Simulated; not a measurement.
# States layer by layer in antimonene under In₂Se₂

The density of states of antimonene under In₂Se₂, projected onto the atoms of each layer (PBE-D3(BJ), 42 × 42 k-points in the plane). Symbols along the top name the layers, the dashed line is the valence edge. The brightest or darkest 1 % of values share one colour.

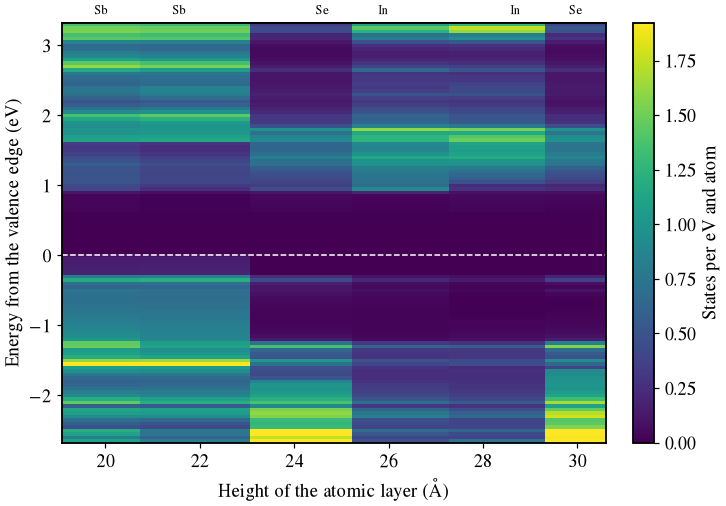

The lower sheet, antimonene, has hardly any states from −0.2 to 0.9 eV, the upper one, In₂Se₂, from −0.3 to 0.9 eV. One pair of edges nearly coincides, so the kind of alignment isn't certain. Spin–orbit coupling is left out. Both sheets share one cell in the plane, so at least one of them is strained.

Unless a measurement is named, the values are calculated.

Run time: 2.8 min on 8 threads of Arm Neoverse V2, shared host (SCF, bands and DOS, PBE-D3(BJ), InSbSe, 6 atoms, k-mesh 42×42×1, cutoff 420 eV).
